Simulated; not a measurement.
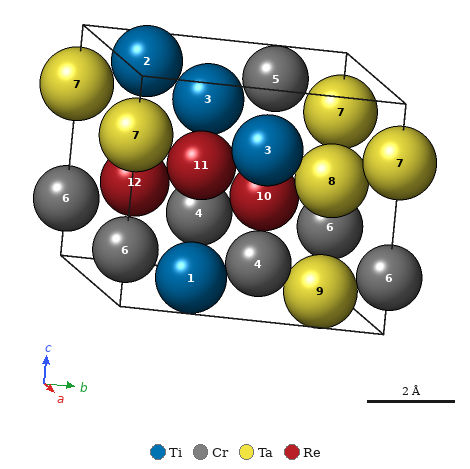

Figure 1. The structure as given in the input (spheres-only view of the cell of the calculation, set on other vectors, seen slightly off an axis; atoms are numbered from 1 in the order of the input). An atom can appear more than once, as a periodic image.

## TaTiCrRe: density-of-states calculation

TaTiCrRe (P1, 12 atoms in the cell), computed with DFT PBEsol, scalar-relativistic, plane waves, PAW, no spin polarisation.

The structure was built on a prototype by a generator; it need not be a known phase. It belongs to a series of runs on one base structure; here: elements placed on the hcp lattice at random, relaxed. Figures and captions count atoms from 1; the log counts them from 0 in places.

**Output**
```
scf.n_extra_bands = 8 over 81 filled bands (N_el = 162.0): the run solves 89 bands
Engine: dft, aarch64-unknown-linux-gnu
Pseudopotentials: kind: paw
Pseudopotential: Ti, paw, valence charge 12, recommended cutoff 420 eV (normal), Ti.paw
Pseudopotential: Cr, paw, valence charge 14, recommended cutoff 420 eV (normal), Cr.paw
Pseudopotential: Ta, paw, valence charge 13, recommended cutoff 420 eV (normal), Ta.paw
Pseudopotential: Re, paw, valence charge 15, recommended cutoff 420 eV (normal), Re.paw
Functional definition: PBEsol
  exchange = pbesol_x
  correlation = pbesol_c
Crystal: 12 atoms, lattice volume = 176.895 Å³
Basis set: ecut = 420 eV, 3465 PW (Γ), exchange–correlation on 72×90×90 points (8 copies of the dense FFT grid, shifted against one another)
Bands: 89, of which v1, the nominal top of the filled ones, is band 81 counted from 1 (80 counted from 0)
Symmetry: 1 space group operations
Space group: P1 (ITA 1), of the structure as read, at distance tolerance 5.6e-5 Å
k-points: 112 of 216 (time reversal used)
Non-local potential: Ti, projectors of the file, l = 0: 3, l = 1: 2, l = 2: 3, l = 3: 1
Non-local potential: Cr, projectors of the file, l = 0: 3, l = 1: 2, l = 2: 3, l = 3: 1
Non-local potential: Ta, projectors of the file, l = 0: 3, l = 1: 2, l = 2: 2, l = 3: 1
Non-local potential: Re, projectors of the file, l = 0: 3, l = 1: 2, l = 2: 2, l = 3: 1
PAW form: soft (Blöchl's): semilocal exchange-correlation on the pseudo side does not see the compensation charge
PAW frozen core: Ti, regenerated for the run's functional, and the local potential with it (the file was generated under x = pbe(κ = 0.804, μ = 0.2195149727645171), c = pbe(β = 0.06672455060314922))
PAW frozen core: Cr, regenerated for the run's functional, and the local potential with it (the file was generated under x = pbe(κ = 0.804, μ = 0.2195149727645171), c = pbe(β = 0.06672455060314922))
PAW frozen core: Ta, regenerated for the run's functional, and the local potential with it (the file was generated under x = pbe(κ = 0.804, μ = 0.2195149727645171), c = pbe(β = 0.06672455060314922))
PAW frozen core: Re, regenerated for the run's functional, and the local potential with it (the file was generated under x = pbe(κ = 0.804, μ = 0.2195149727645171), c = pbe(β = 0.06672455060314922))
PAW one-centre angular grid: Ti, 590 points (default); XC on 64 Gauss nodes
PAW one-centre angular grid: Cr, 590 points (default); XC on 64 Gauss nodes
PAW one-centre angular grid: Ta, 590 points (default); XC on 64 Gauss nodes
PAW one-centre angular grid: Re, 590 points (default); XC on 64 Gauss nodes
Initial density: superposition of atomic densities (neutral atoms: chi_scale 0, normalization atom), corrected by the library's trained network
Initial wavefunctions: pseudopotential atomic-orbital guess
Functional: x = pbesol(κ = 0.804, μ = 0.12345679012345678), c = pbesol(β = 0.046)
SCF iter   1: F=—  HF=-79101.817492 eV  |F-HF|=—  |Δ(HF+E_count)|=         —  Δρ=1.63e-2  dr2=7.03e-1  ethr=1.77e-3  ⟨swp⟩=6.4  Hψ=36277  notcnv=0
preconditioner: auto → Kerker (q_TF=auto, 2.689 Å⁻¹)  [metal: Δε(μ)=0.001 eV  Ē_g=3.360 eV  σ=0.100 eV  W_gap=0.00  n_scr=56 (ndim 8)  ℏωp=22.7 eV  f_vac=0.000  D(μ)=9.56/eV (n_scr^D=86)]
SCF iter   2: F=—  HF=-79101.773975 eV  |F-HF|=—  |Δ(HF+E_count)|=   4.35e-2  Δρ=3.84e-3  dr2=3.94e-2  ethr=4.34e-4  ⟨swp⟩=2.0  Hψ=12704  notcnv=0  defer=176
SCF iter   3: F=—  HF=-79101.770744 eV  |F-HF|=—  |Δ(HF+E_count)|=   3.23e-3  Δρ=1.48e-3  dr2=4.67e-3  ethr=2.43e-5  ⟨swp⟩=1.9  Hψ=10628  notcnv=0  defer=176
SCF iter   4: F=—  HF=-79101.770049 eV  |F-HF|=—  |Δ(HF+E_count)|=   6.95e-4  Δρ=4.06e-4  dr2=5.22e-4  ethr=2.88e-6  ⟨swp⟩=2.0  Hψ=13405  notcnv=0  defer=176
SCF iter   5: F=—  HF=-79101.769993 eV  |F-HF|=—  |Δ(HF+E_count)|=   5.69e-5  Δρ=1.56e-4  dr2=5.69e-5  ethr=3.22e-7  ⟨swp⟩=2.0  Hψ=12074  notcnv=0  defer=176
SCF iter   6: F=—  HF=-79101.769951 eV  |F-HF|=—  |Δ(HF+E_count)|=   4.13e-5  Δρ=5.25e-5  dr2=6.36e-6  ethr=3.51e-8  ⟨swp⟩=2.0  Hψ=12425  notcnv=0  defer=176
SCF iter   7: F=—  HF=-79101.769951 eV  |F-HF|=—  |Δ(HF+E_count)|=   3.70e-7  Δρ=1.67e-5  dr2=7.48e-7  ethr=3.93e-9  ⟨swp⟩=2.0  Hψ=12070  notcnv=0  defer=176
SCF iter   8: F=-79101.769951 eV  HF=-79101.769951 eV  |F-HF|=5.24e-8  |Δ(HF+E_count)|=   7.41e-8  Δρ=4.69e-6  dr2=5.59e-8  ethr=6.17e-11  ⟨swp⟩=14.0  Hψ=66770  notcnv=0
SCF 1 converged in 8 iterations: F = -79101.769951 eV  dr2 = 5.59e-8
  greatest PAW one-centre occupation: 1.000 electrons in one spin orbital (limit 2), on the Cr atom at site 3 (counted from 0), in its partial waves of l = 0
```

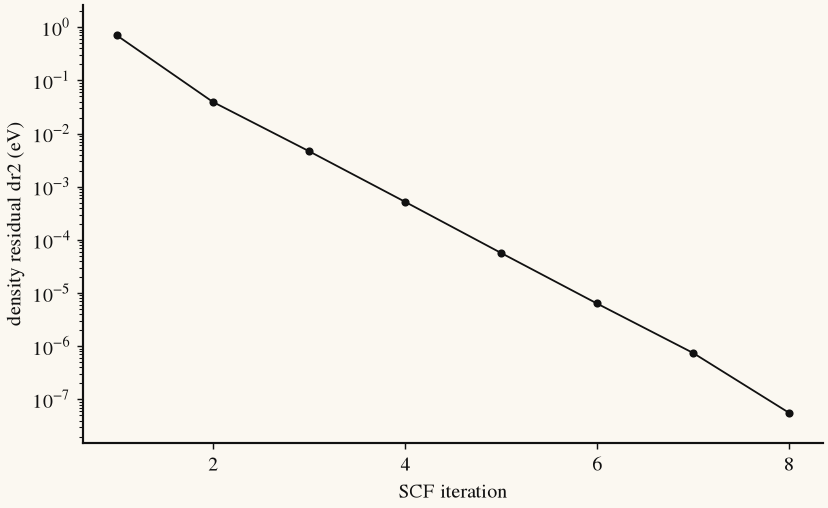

Figure 2. Convergence of the self-consistent field: density residual dr2 against the SCF iteration. The residual falls at every step.

```
SCF converged after 8 iterations
Free energy (F): -79101.769951 eV
Harris-Foulkes:  -79101.769951 eV  (|F-HF|=5.24e-8)
Internal energy: -79101.721922 eV  (E = F + TS)
E sigma→0 (E₀):  -79101.745936 eV
Entropy (-TS):   -0.048028 eV (-4.002 meV/atom)
Fermi energy:    19.238242 eV
--- Per-component energies (eV) ---
  E_band       = -1381.791225
  E_kinetic    = 4581.731095
  E_local      = -10150.611075  (includes V_loc(G=0)·N_el)
  E_nonlocal   = 476.403243
  E_hartree    = 4076.343161
  E_xc         = -2566.367187
  E_vxc        = -2428.497156  (∫ρ·V_xc dr)
  E_paw        = -56981.621514  (= ΣΔE_a)
  E_vpaw       = -2013.500504  (= ΣTr[D̂ρ^β])
  E_aug_tail   = 0.001584  (compensation charges beyond the density's cutoff)
  E_ewald      = -18539.840104
  E_core_change = 2.238875  (= ΣΔE_core)
  E_smearing   = -0.048028  (= −TS)
  E_closure    = 0.000000  (closes the sum)
  Σ components = -79101.769951   (vs F -79101.769951, Δ=0.00e0)
--- Forces (eV/Å), atoms counted from 1 ---
  atom   1  Ti     0.01148814    -0.11639718    -0.02352188
  atom   2  Ti    -0.10526078    -0.21837779     0.13004888
  atom   3  Ti    -0.06089692     0.08335875    -0.01039598
  atom   4  Cr     0.08522561     0.04315452    -0.15364807
  atom   5  Cr     0.02511975    -0.04611258     0.02174769
  atom   6  Cr     0.02280559     0.10846467    -0.03906785
  atom   7  Ta     0.10002230     0.17551663     0.11821379
  atom   8  Ta     0.08127357     0.19831808    -0.02917834
  atom   9  Ta    -0.01484176    -0.09660857     0.11453942
  atom  10  Re    -0.05255037    -0.00303657    -0.05867376
  atom  11  Re    -0.05361306    -0.02679091     0.01988483
  atom  12  Re    -0.03880971    -0.10147278    -0.09000113
  max |Σ_I F_I| component: 5.24e-5 eV/Å
--- Stress (GPa, compression-positive) ---
       -1.099911      -0.768133      -0.822472
       -0.768133      -0.755426       1.162293
       -0.822472       1.162293      -0.135896
  P = ⅓ Tr σ = -0.6637 GPa (-6.637 kbar)
--- Band table (eV; the first three rows and the last of 112) ---
  k-point 0: bands = ["-60.4392", "-60.3093", "-60.2956", "-51.8609", "-51.8282", "-51.7876", "-47.8692", "-47.7414", "-47.6313", "-36.6698", "-36.5658", "-36.5040", "-23.4761", "-23.4032", "-23.3892", "-23.3713", "-23.3086", "-23.2576", "-23.2395", "-23.2289", "-23.1693", "-22.5615", "-22.4030", "-22.3123", "-22.2696", "-22.2273", "-22.2047", "-22.1376", "-22.0858", "-22.0563", "-14.8197", "-14.5817", "-14.5152", "-14.5004", "-14.4148", "-14.2839", "-14.2193", "-14.0951", "-14.0147", "-13.2348", "-13.1367", "-13.1061", "-13.0326", "-12.9524", "-12.9057", "-12.8593", "-12.8024", "-12.7332", "11.1002", "14.2119", "14.2683", "14.4336", "14.8657", "15.1569", "15.4343", "15.5650", "15.6595", "15.8033", "16.1360", "16.3030", "16.4261", "16.5425", "16.6609", "16.9474", "17.0520", "17.1818", "17.4046", "17.5613", "17.8604", "17.8972", "17.9968", "18.1528", "18.2663", "18.4145", "18.5291", "18.7870", "18.8502", "18.8880", "19.0879", "19.6324", "19.9714", "20.1172", "20.2041", "20.3230", "20.4342", "20.5445", "20.5632", "20.6550", "20.7650"]
  k-point 1: bands = ["-60.4392", "-60.3093", "-60.2956", "-51.8609", "-51.8282", "-51.7876", "-47.8689", "-47.7418", "-47.6311", "-36.6699", "-36.5657", "-36.5040", "-23.4798", "-23.4030", "-23.3896", "-23.3716", "-23.3077", "-23.2523", "-23.2396", "-23.2278", "-23.1699", "-22.5615", "-22.4032", "-22.3126", "-22.2708", "-22.2277", "-22.2045", "-22.1377", "-22.0857", "-22.0564", "-14.8048", "-14.5824", "-14.5127", "-14.4948", "-14.4142", "-14.2867", "-14.2395", "-14.1015", "-14.0060", "-13.2346", "-13.1373", "-13.1054", "-13.0345", "-12.9550", "-12.9061", "-12.8601", "-12.8024", "-12.7335", "11.2538", "14.2295", "14.3232", "14.5147", "14.6175", "15.2379", "15.4057", "15.6263", "15.7445", "15.8308", "16.1164", "16.2580", "16.3680", "16.6890", "16.8177", "17.0185", "17.0901", "17.1950", "17.3595", "17.4800", "17.8008", "17.8710", "17.9525", "18.0707", "18.2697", "18.4356", "18.5496", "18.8192", "18.9001", "18.9757", "19.1129", "19.6327", "19.7209", "19.8866", "19.8948", "20.0821", "20.2084", "20.2941", "20.4203", "20.5457", "20.6336"]
  k-point 2: bands = ["-60.4392", "-60.3093", "-60.2956", "-51.8609", "-51.8282", "-51.7876", "-47.8684", "-47.7426", "-47.6308", "-36.6701", "-36.5656", "-36.5040", "-23.4869", "-23.4026", "-23.3900", "-23.3717", "-23.3068", "-23.2439", "-23.2394", "-23.2242", "-23.1713", "-22.5617", "-22.4038", "-22.3134", "-22.2731", "-22.2286", "-22.2043", "-22.1377", "-22.0856", "-22.0565", "-14.7729", "-14.5860", "-14.5010", "-14.4817", "-14.4138", "-14.3111", "-14.2690", "-14.1094", "-13.9935", "-13.2344", "-13.1388", "-13.1040", "-13.0386", "-12.9604", "-12.9068", "-12.8614", "-12.8023", "-12.7341", "11.6598", "13.7436", "14.4523", "14.4871", "14.8389", "15.3564", "15.4270", "15.7274", "15.8872", "15.9849", "16.0787", "16.2338", "16.4594", "16.6338", "16.8578", "16.9121", "17.2344", "17.2894", "17.4209", "17.5186", "17.7732", "17.8746", "17.9642", "18.0264", "18.2023", "18.4745", "18.5543", "18.7248", "18.8707", "19.0182", "19.0800", "19.1392", "19.2976", "19.5363", "19.6209", "19.7715", "19.8694", "20.1130", "20.2177", "20.2987", "20.4465"]
  k-point 111: bands = ["-60.4384", "-60.3097", "-60.2960", "-51.8609", "-51.8282", "-51.7877", "-47.8664", "-47.7431", "-47.6326", "-36.6621", "-36.5765", "-36.5015", "-23.4731", "-23.3908", "-23.3877", "-23.3705", "-23.3124", "-23.2567", "-23.2403", "-23.2298", "-23.1696", "-22.5465", "-22.4035", "-22.3029", "-22.2882", "-22.2321", "-22.1897", "-22.1373", "-22.0899", "-22.0760", "-14.6866", "-14.6327", "-14.5270", "-14.4648", "-14.4196", "-14.3406", "-14.2320", "-14.1368", "-14.0206", "-13.1884", "-13.1563", "-13.1177", "-13.0375", "-12.9428", "-12.8885", "-12.8777", "-12.8344", "-12.7269", "12.9293", "13.5694", "14.2280", "14.5434", "14.9519", "15.0054", "15.2065", "15.3377", "15.4391", "15.8272", "16.0055", "16.3294", "16.4028", "16.4697", "16.5056", "16.6867", "17.1134", "17.2664", "17.4546", "17.6101", "17.7519", "17.9395", "17.9851", "18.0660", "18.1517", "18.2524", "18.2752", "18.4520", "18.5726", "18.6243", "18.7854", "18.8926", "19.1241", "19.1731", "20.2572", "20.3860", "20.4416", "20.5186", "20.6772", "20.7829", "20.9143"]
--- Löwdin populations: 12 sites ---
  site symbol       q [e]
     0     Ti     11.7209
     1     Ti     11.7449
     2     Ti     11.7632
     3     Cr     14.0155
     4     Cr     14.0021
     5     Cr     13.9897
     6     Ta     13.0284
     7     Ta     12.9077
     8     Ta     12.9744
     9     Re     14.8739
    10     Re     14.8322
    11     Re     14.8723
  spilling = 0.007869 (of n_electrons = 162.000000)
```

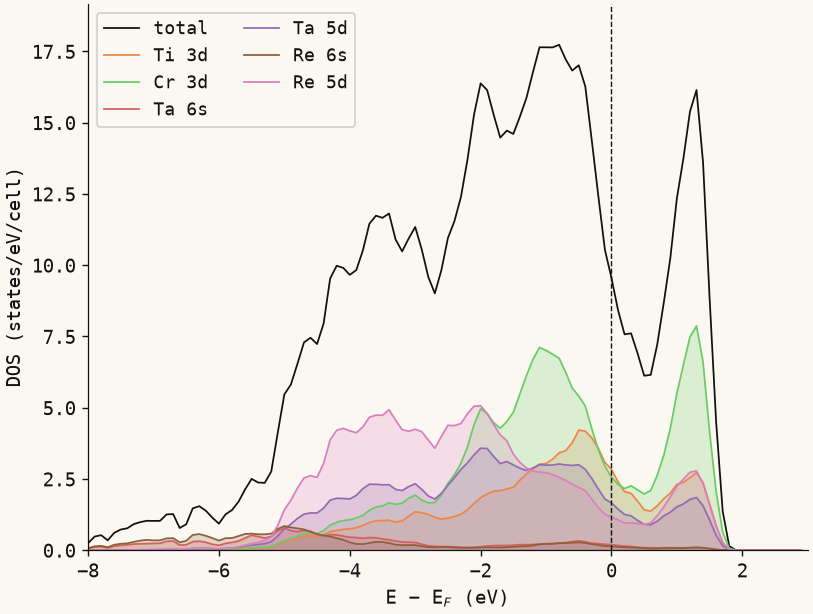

Figure 3. Density of states (projected on Löwdin-orthogonalised atomic shells), with energies from the Fermi level. There are states at the Fermi level: a metal at this level of theory.

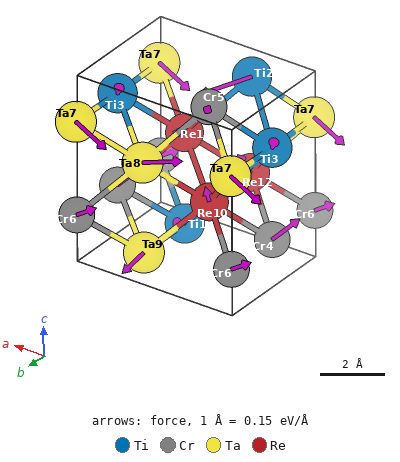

Figure 4. Forces on the atoms as pink arrows (ball-and-stick view of the cell of the calculation, set on other vectors, seen at an oblique angle; atoms are numbered from 1 in the order of the input). The largest act on Ti2 (0.28 eV/Å); Ta7 (0.23 eV/Å); Ta8 (0.22 eV/Å); Cr4 (0.18 eV/Å), among others. The geometry is not a stationary point of this energy.

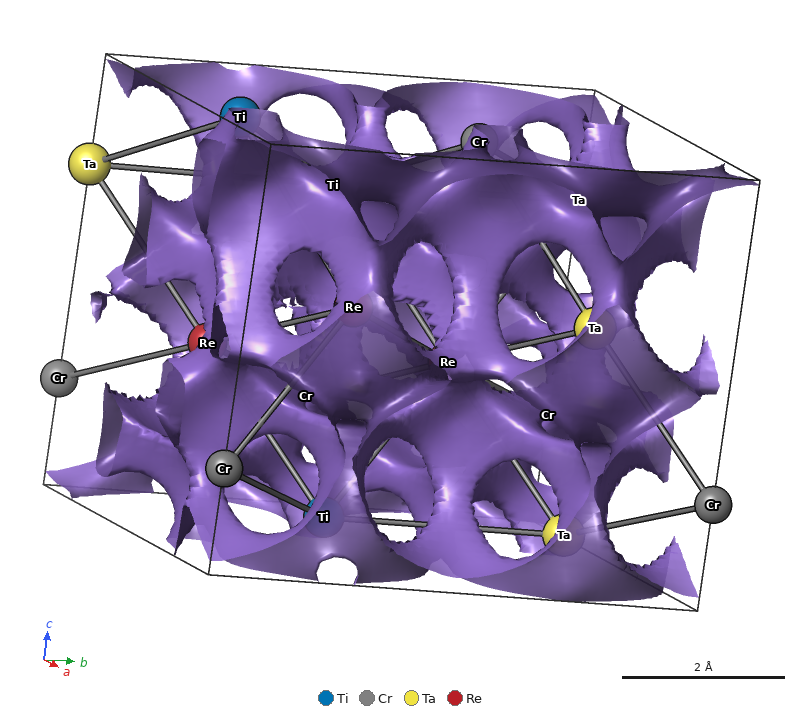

Figure 5. Isosurface of the ELF at 0.4 (purple), seen slightly off an axis. Core shells and regions of very low density are left out. Sticks mark near contacts. The outline is the cell set on symmetry axes. Values along the shortest contacts: Ti–Cr (2.53 Å): the ELF is about 0.25 at the midpoint; no shared electron pair. Ti–Re (2.58 Å): the ELF is about 0.30 at the midpoint; no shared electron pair. In a PAW calculation such maps are meaningful between the atoms, not at the nuclei.

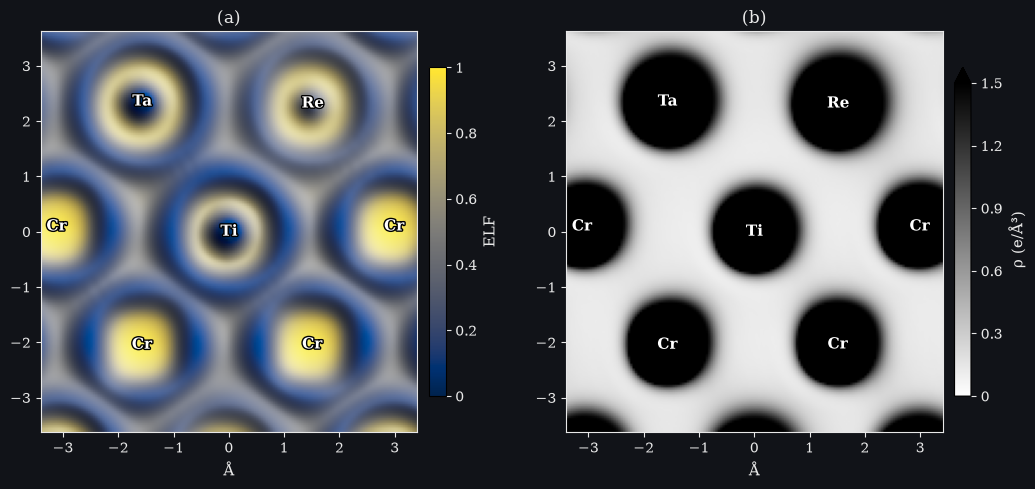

Figure 6. (a) electron localisation function; (b) valence electron density on the (101) plane of the conventional cell. Ti–Cr (2.53 Å): ρ is about 0.32 e/Å³ halfway; the ELF is about 0.25 at the midpoint (no localised pair between them). Cr–Cr (2.60 Å): ρ is about 0.32 e/Å³ halfway; the ELF is about 0.30 at the midpoint; no shared electron pair. Away from the nuclei the density in this plane falls to 0.21 e/Å³ at its lowest. The ELF has a maximum of about 0.55 in the space between the atoms. The strong features right at Ti, Cr, Ta and Re lie inside the PAW spheres (semicore, d or f shells) and say nothing about bonding.

This output came from the following input.

**The input**
```yaml
crystal:
  lattice:
    - [4.260576, 2.934509, 0.025609]
    - [0.493046, 5.06235, 4.332912]
    - [3.84448, -2.166497, 4.400367]
  atoms:
    - { symbol: Ti, position: [0.9990768454, 0.3377029632, 0.9082422335] }
    - { symbol: Ti, position: [0.5086772684, 0.1776401115, 0.0659855441] }
    - { symbol: Ti, position: [0.4940005814, 0.4943380648, 0.2595893611] }
    - { symbol: Cr, position: [0.4885434791, 0.501992748, 0.7511739173] }
    - { symbol: Cr, position: [0.0074439112, 0.662591153, 0.0796172851] }
    - { symbol: Cr, position: [0.9964285046, 0.9990751801, 0.7524107918] }
    - { symbol: Ta, position: [0.9936861046, 0.9954578097, 0.2538815908] }
    - { symbol: Ta, position: [0.5010342729, 0.8290875472, 0.4270038218] }
    - { symbol: Ta, position: [0.508751907, 0.8284909189, 0.9089816474] }
    - { symbol: Re, position: [0.0088227143, 0.6637373417, 0.590283577] }
    - { symbol: Re, position: [0.999216628, 0.3350851819, 0.4209559641] }
    - { symbol: Re, position: [0.5010889488, 0.1723546932, 0.5874936479] }
basis:
  ecutwfc: 420
kpoints:
  mp_grid: { grid: [6, 6, 6] }
hamiltonian:
  xc: pbesol
scf:
  occupations: { method: gaussian, width: 0.1 }
  n_extra_bands: 8
output:
  forces: true
  stress: true
  eigenvalues: true
  populations: true
  dos:
    method: { smearing: { sigma: 0.1, scheme: gaussian } }
    projected: true
    de: 0.02
  write_density: true
  write_potential: true
  elf: true
  volumetric_format: npy
```

Command:
```bash
dft run input.yaml --threads 4 --pin off --max-ram 9216MiB --backend cpu --events-out ev --progress --plain --runs-dir out
```

**Results in brief**

```tsv
quantity	value
outcome	converged
space group (tolerance 0.01 Å)	P1 (1)
electrons treated	162
free energy	−79101.7700 eV
Fermi energy	19.238 eV
gap on the k-point mesh	none (metallic)
pressure	−0.66 GPa
largest force (length of the vector)	0.275 eV/Å
hardware	4 threads of Arm Neoverse V2, 24 GiB of memory available, shared host
wall time	80 s (CPU time 5.3 min)
peak memory	1.5 GiB
```

The run has no spin polarisation, so a magnetic state may lie lower. Spin–orbit coupling is left out, which matters for Re and Ta.
